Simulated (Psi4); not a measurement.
Single-point calculation, with input and output: CdH$_{2}$SO

CdH$_{2}$SO, SMILES [OH][Cd][SH], computed with MP2/def2-QZVPP, RHF, core potentials def2 (Psi4 1.11).

The geometry was optimised with PBE0/def2-TZVP.

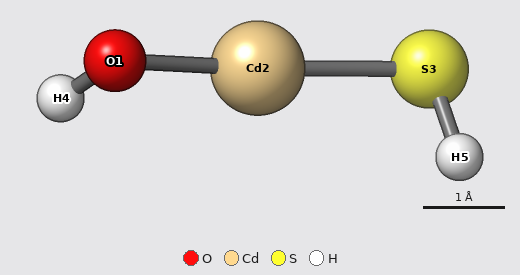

Figure 1. The input geometry (ball-and-stick view, seen at a tilt; atoms are numbered from 1 in the order of the input). Sticks mark near contacts. Bond lengths as drawn: Cd–O 1.97 Å, Cd–S 2.32 Å, H–O 0.96 Å and H–S 1.34 Å.

The input (input.inp):
```
memory 3300 MB

molecule mol {
  0 1
  O     -1.045125    -1.559090     0.730383
  Cd    -0.738129     0.181468    -0.135008
  S     -0.348435     2.285411    -1.027681
  H     -1.429701    -2.210472     0.139635
  H      0.913008     1.990503    -1.386412
  symmetry c1
}

set globals {
  basis def2-QZVPP
  reference rhf
  scf_type df
  num_frozen_docc 6
}

energy('mp2')
```

Command:
```bash
psi4 -i input.inp -o input.out -n 2
```

What the program printed:
```
Psi4 1.11 release

   => Loading Basis Set <=

    Name: DEF2-QZVPP
    Role: ORBITAL
    Keyword: BASIS

    !!!  WARNING: ECP capability is in beta. Please check occupations closely.  !!!

         ---------------------------------------------------------
                                   SCF
                              RHF Reference
                        2 Threads,   3147 MiB Core
         ---------------------------------------------------------

  ==> Geometry <==

    Molecular point group: c1
    Full point group: C1

    Geometry (in Angstrom), charge = 0, multiplicity = 1:

       Center              X                  Y                   Z               Mass
    ------------   -----------------  -----------------  -----------------  -----------------
         O           -0.358959090645    -1.977551228630     0.961086505592    15.994914619570
         CD          -0.051963090645    -0.236993228630     0.095695505592   113.903365090000
         S            0.337730909355     1.866949771370    -0.796977494408    31.972071174400
         H           -0.743535090645    -2.628933228630     0.370338505592     1.007825032230
         H            1.599173909355     1.572041771370    -1.155708494408     1.007825032230

  Running in c1 symmetry.

  Rotational constants: A =      6.73208  B =      0.07178  C =      0.07147 [cm^-1]
  Rotational constants: A = 201822.60366  B =   2151.98005  C =   2142.72311 [MHz]
  Nuclear repulsion =  153.460375701267338

  Charge       = 0
  Multiplicity = 1
  Electrons    = 46
  Nalpha       = 23
  Nbeta        = 23

  ==> Algorithm <==

  SCF Algorithm Type is DF.
  DIIS enabled.
  MOM disabled.
  Fractional occupation disabled.
  Guess Type is SAD.
  Energy threshold   = 1.00e-08
  Density threshold  = 1.00e-08
  Integral threshold = 1.00e-12

  ==> Primary Basis <==

  Basis Set: DEF2-QZVPP
    Blend: DEF2-QZVPP
    Number of shells: 81
    Number of basis functions: 275
    Number of Cartesian functions: 344
    Spherical Harmonics?: true
    Max angular momentum: 4

  Core potential: DEF2-QZVPP
    Number of shells: 4
    Number of ECP primitives: 14
    Number of ECP core electrons: 28
    Max angular momentum: 3

   => Loading Basis Set <=

    Name: (DEF2-QZVPP AUX)
    Role: JKFIT
    Keyword: DF_BASIS_SCF

  ==> Integral Setup <==

  DFHelper Memory: AOs need 0.273 GiB; user supplied 2.305 GiB.
  SCF_SUBTYPE=INCORE selected. In-core MEM_DF algorithm will be used.
  Using in-core AOs.

  ==> MemDFJK: Density-Fitted J/K Matrices <==

    J tasked:                   Yes
    K tasked:                   Yes
    wK tasked:                   No
    Memory [MiB]:              2360
    Algorithm:                 Core
    Schwarz Cutoff:           1E-12
    Mask sparsity (%):      11.1339
    Fitting Condition:        1E-10

   => Auxiliary Basis Set <=

  Basis Set: (DEF2-QZVPP AUX)
    Blend: DEF2-UNIVERSAL-JKFIT
    Number of shells: 124
    Number of basis functions: 496
    Number of Cartesian functions: 672
    Spherical Harmonics?: true
    Max angular momentum: 6

  Minimum eigenvalue in the overlap matrix is 3.4914681867E-04.
  Reciprocal condition number of the overlap matrix is 5.5607825801E-05.
    Using symmetric orthogonalization.

  ==> Pre-Iterations <==

  SCF Guess: Superposition of Atomic Densities via on-the-fly atomic UHF (no occupation information).

   -------------------------
    Irrep   Nso     Nmo
   -------------------------
     A        275     275
   -------------------------
    Total     275     275
   -------------------------

  ==> Iterations <==

                           Total Energy        Delta E     RMS |[F,P]|

   @DF-RHF iter SAD:  -639.25013991657613   -6.39250e+02   0.00000e+00
   @DF-RHF iter   1:  -640.30843745988818   -1.05830e+00   2.58049e-03 ADIIS/DIIS
   @DF-RHF iter   2:  -640.41127606009093   -1.02839e-01   2.05072e-03 ADIIS/DIIS
   @DF-RHF iter   3:  -640.51794176756323   -1.06666e-01   2.33060e-04 ADIIS/DIIS
   @DF-RHF iter   4:  -640.52031473458169   -2.37297e-03   8.70120e-05 DIIS
   @DF-RHF iter   5:  -640.52101761962501   -7.02885e-04   2.63213e-05 DIIS
   @DF-RHF iter   6:  -640.52108879844718   -7.11788e-05   8.78847e-06 DIIS
   @DF-RHF iter   7:  -640.52109471566951   -5.91722e-06   2.71138e-06 DIIS
   @DF-RHF iter   8:  -640.52109552590775   -8.10238e-07   8.87406e-07 DIIS
   @DF-RHF iter   9:  -640.52109561525822   -8.93505e-08   3.58325e-07 DIIS
   @DF-RHF iter  10:  -640.52109562757880   -1.23206e-08   1.16670e-07 DIIS
   @DF-RHF iter  11:  -640.52109562904138   -1.46258e-09   2.79724e-08 DIIS
   @DF-RHF iter  12:  -640.52109562914552   -1.04137e-10   1.00215e-08 DIIS
   @DF-RHF iter  13:  -640.52109562915632   -1.08002e-11   3.73569e-09 DIIS
  Energy and wave function converged.

  ==> Post-Iterations <==

    Orbital Energies [Eh]
    ---------------------

    Doubly Occupied:

       1A    -91.941998     2A    -20.514140     3A     -8.944418
       4A     -6.625749     5A     -6.625233     6A     -6.624327
       7A     -4.859184     8A     -3.228549     9A     -3.228317
      10A     -3.224175    11A     -1.260753    12A     -0.944542
      13A     -0.786209    14A     -0.782592    15A     -0.780949
      16A     -0.780888    17A     -0.774465    18A     -0.593004
      19A     -0.527375    20A     -0.464412    21A     -0.453325
      22A     -0.411615    23A     -0.369938

    Virtual:

      24A      0.031643    25A      0.051302    26A      0.056633
      27A      0.090228    28A      0.140546    29A      0.151449
      30A      0.175258    31A      0.185483    32A      0.190996
      33A      0.231170    34A      0.251786    35A      0.296891
      36A      0.349394    37A      0.352255    38A      0.380846
      39A      0.391674    40A      0.403228    41A      0.423383
      42A      0.430807    43A      0.448576    44A      0.459430
      45A      0.465523    46A      0.491747    47A      0.513339
      48A      0.566323    49A      0.594315    50A      0.603655
      51A      0.627362    52A      0.639896    53A      0.641541
      54A      0.666208    55A      0.668533    56A      0.730822
      57A      0.820990    58A      0.824294    59A      0.838023
      60A      0.844348    61A      0.868782    62A      0.885448
      63A      0.901122    64A      0.940727    65A      0.988312
      66A      1.020254    67A      1.070826    68A      1.096766
      69A      1.147136    70A      1.187308    71A      1.189935
      72A      1.195177    73A      1.203312    74A      1.232296
      75A      1.272720    76A      1.288237    77A      1.338481
      78A      1.343970    79A      1.363327    80A      1.392951
      81A      1.426520    82A      1.486001    83A      1.492383
      84A      1.520019    85A      1.523137    86A      1.543099
      87A      1.556072    88A      1.613911    89A      1.628787
      90A      1.632788    91A      1.660274    92A      1.692398
      93A      1.694558    94A      1.709069    95A      1.723255
      96A      1.738637    97A      1.774323    98A      1.793845
      99A      1.811006   100A      1.878965   101A      1.896055
     102A      1.916759   103A      1.986573   104A      2.032745
     105A      2.129722   106A      2.172731   107A      2.282433
     108A      2.331195   109A      2.360137   110A      2.382891
     111A      2.450285   112A      2.452873   113A      2.522852
     114A      2.606159   115A      2.715221   116A      2.736438
     117A      2.802222   118A      2.872373   119A      2.889214
     120A      2.901471   121A      2.964258   122A      3.034195
     123A      3.042607   124A      3.061373   125A      3.078994
     126A      3.101295   127A      3.194317   128A      3.292474
     129A      3.305509   130A      3.320899   131A      3.334843
     132A      3.369341   133A      3.398584   134A      3.469010
     135A      3.489981   136A      3.510594   137A      3.538814
     138A      3.603071   139A      3.608556   140A      3.636951
     141A      3.640717   142A      3.653676   143A      3.703468
     144A      3.732572   145A      3.735398   146A      3.778968
     147A      3.821486   148A      3.880200   149A      3.884787
     150A      3.908189   151A      3.939040   152A      3.979165
     153A      4.006441   154A      4.013774   155A      4.149281
     156A      4.187193   157A      4.243996   158A      4.244545
     159A      4.253665   160A      4.260489   161A      4.276984
     162A      4.292603   163A      4.337096   164A      4.378977
     165A      4.401913   166A      4.419356   167A      4.445217
     168A      4.458732   169A      4.562027   170A      4.580752
     171A      4.607048   172A      4.745878   173A      4.781627
     174A      4.822054   175A      4.842085   176A      4.865581
     177A      5.035653   178A      5.066787   179A      5.101947
     180A      5.293996   181A      5.318008   182A      5.319207
     183A      5.374407   184A      5.393316   185A      5.752997
     186A      5.915621   187A      6.000323   188A      6.108892
     189A      6.152207   190A      6.168032   191A      6.193358
     192A      6.325498   193A      6.650928   194A      6.679989
     195A      6.900400   196A      6.933123   197A      7.011947
     198A      7.140433   199A      7.197637   200A      7.236247
     201A      7.395913   202A      7.576175   203A      7.625931
     204A      7.694760   205A      7.835028   206A      7.930202
     207A      8.106281   208A      8.198580   209A      8.236505
     210A      8.315617   211A      8.337277   212A      8.369765
     213A      8.382386   214A      8.486199   215A      8.858608
     216A      8.923837   217A      8.937850   218A      9.093107
     219A      9.165131   220A      9.167289   221A      9.257586
     222A      9.321969   223A      9.372675   224A      9.426047
     225A      9.456319   226A      9.475348   227A      9.547011
     228A      9.617897   229A      9.669691   230A     10.607401
     231A     10.608345   232A     10.639469   233A     10.653426
     234A     10.716089   235A     10.729387   236A     10.809292
     237A     10.840914   238A     10.942074   239A     11.045954
     240A     11.264939   241A     11.377657   242A     11.451980
     243A     11.549005   244A     11.551882   245A     11.551974
     246A     11.554436   247A     11.559866   248A     11.561243
     249A     11.583475   250A     11.676209   251A     11.750931
     252A     11.767657   253A     11.800468   254A     11.913024
     255A     12.052972   256A     12.386848   257A     12.516039
     258A     12.553611   259A     12.864738   260A     12.942291
     261A     13.175057   262A     14.496952   263A     14.540856
     264A     14.576024   265A     17.267800   266A     25.302556
     267A     30.037640   268A     30.191909   269A     30.425572
     270A     37.932172   271A     49.215888   272A     85.609030
     273A    116.186991   274A    256.298021   275A    455.232410

    Final Occupation by Irrep:
              A
    DOCC [    23 ]
    NA   [    23 ]
    NB   [    23 ]

  @DF-RHF Final Energy:  -640.52109562915632

   => Energetics <=

    Nuclear Repulsion Energy =            153.4603757012673384
    One-Electron Energy =               -1258.4706277642922032
    Two-Electron Energy =                 464.4891564338685725
    Total Energy =                       -640.5210956291562070

Computation Completed

Properties will be evaluated at   0.000000,   0.000000,   0.000000 [a0]

Properties computed using the SCF density matrix

 Multipole Moments:

 ------------------------------------------------------------------------------------
     Multipole            Electronic (a.u.)      Nuclear  (a.u.)        Total (a.u.)
 ------------------------------------------------------------------------------------

 L = 1.  Multiply by 2.5417464519 to convert [e a0] to [Debye]
 Dipole X            :         -4.3955103            4.4378306            0.0423203
 Dipole Y            :        -15.8827716           15.5978570           -0.2849145
 Dipole Z            :          6.8867496           -7.4349531           -0.5482035
 Magnitude           :                                                    0.6192692

 ------------------------------------------------------------------------------------

	total time  =          4 seconds =       0.07 minutes

  //>>>>>>>>>>>>>>>>>>>>>>>>>>>>>>>>>>>//
  //               DFMP2               //
  //<<<<<<<<<<<<<<<<<<<<<<<<<<<<<<<<<<<//

   => Loading Basis Set <=

    Name: (DEF2-QZVPP AUX)
    Role: RIFIT
    Keyword: DF_BASIS_MP2

	 --------------------------------------------------------
	                          DF-MP2
	      2nd-Order Density-Fitted Moller-Plesset Theory
	              RMP2 Wavefunction,   2 Threads

	 --------------------------------------------------------

   => Auxiliary Basis Set <=

  Basis Set: (DEF2-QZVPP AUX)
    Blend: DEF2-QZVPP-RI
    Number of shells: 152
    Number of basis functions: 672
    Number of Cartesian functions: 946
    Spherical Harmonics?: true
    Max angular momentum: 6

	 --------------------------------------------------------
	                 NBF =   275, NAUX =   672
	 --------------------------------------------------------
	   CLASS    FOCC     OCC    AOCC    AVIR     VIR    FVIR
	   PAIRS       6      23      17     252     252       0
	 --------------------------------------------------------

	-----------------------------------------------------------
	 ==================> DF-MP2 Energies <====================
	-----------------------------------------------------------
	 Reference Energy          =    -640.5210956291563207 [Eh]
	 Singles Energy            =      -0.0000000000000000 [Eh]
	 Same-Spin Energy          =      -0.3703325931803920 [Eh]
	 Opposite-Spin Energy      =      -0.8917618911328844 [Eh]
	 Correlation Energy        =      -1.2620944843132764 [Eh]
	 Total Energy              =    -641.7831901134695727 [Eh]
	-----------------------------------------------------------
	 ================> DF-SCS-MP2 Energies <==================
	-----------------------------------------------------------
	 SCS Same-Spin Scale       =       0.3333333333333333 [-]
	 SCS Opposite-Spin Scale   =       1.2000000000000000 [-]
	 SCS Same-Spin Energy      =      -0.1234441977267973 [Eh]
	 SCS Opposite-Spin Energy  =      -1.0701142693594612 [Eh]
	 SCS Correlation Energy    =      -1.1935584670862585 [Eh]
	 SCS Total Energy          =    -641.7146540962426116 [Eh]
	-----------------------------------------------------------

	total time  =          1 seconds =       0.02 minutes

    Psi4 run time: 0:00:04.82
```

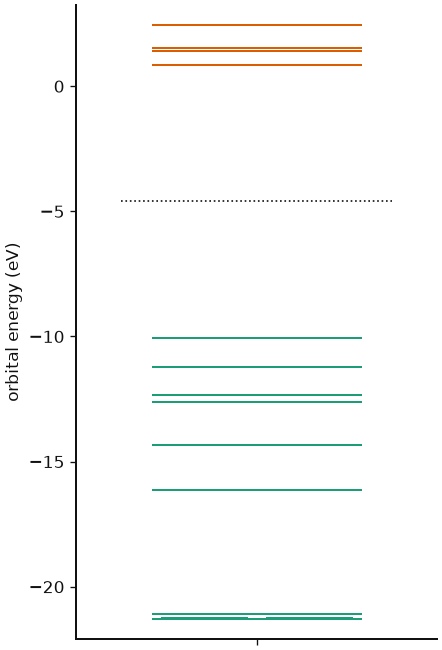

Figure 2. Orbital energies near the frontier (SCF reference); the dotted line parts filled from empty levels, and levels within 0.02 eV of each other stand side by side. Highest filled −10.07 eV, lowest empty 0.86 eV, 10.93 eV apart.

Results in brief:

- outcome: converged
- total energy: −641.783190 hartree
- SCF energy: −640.521096 hartree
- MP2 energy: −641.783190 hartree
- correlation energy: −1.262094 hartree
- basis functions: 275
- HOMO of the SCF reference: −10.07 eV
- LUMO of the SCF reference: 0.86 eV
- hardware: 2 threads of Intel Xeon @ 2.90GHz (Ice Lake), 64 GiB of memory available, shared host
- wall time: 6 s (CPU time 12 s)
- peak memory: 0.72 GiB
